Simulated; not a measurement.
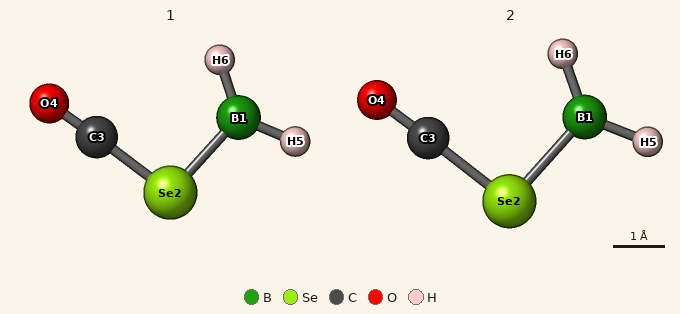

Two geometries of CH2BOSe (charge +1), drawn at one scale. One is the start of a relaxation, the other its converged end. The picture is a ball-and-stick view, seen face on.

The calculation used RKS PBE-D4/def2-SVP. Settings: force threshold 0.03 eV/Å; at most 250 steps.

Which of the two is the end point?

Structure 1 is the relaxed one. O4 moves most after the best rigid fit: 0.25 Å. By element the largest moves are O 0.25 Å, H 0.25 Å, Se 0.17 Å, C 0.17 Å, B 0.12 Å. Among the contacts that change: B1–Se2 2.232 → 2.002 Å, Se2–C3 2.022 → 1.814 Å, B1–H6 1.323 → 1.202 Å, B1–H5 1.326 → 1.206 Å. Over 3 geometry steps the energy falls by 147.2 kJ/mol. Largest force component: 7.4 eV/Å at the start, 0.017 eV/Å at the end. Cost: 2.2 s on 2 threads of AMD EPYC 9R45 96-Core (shared host).
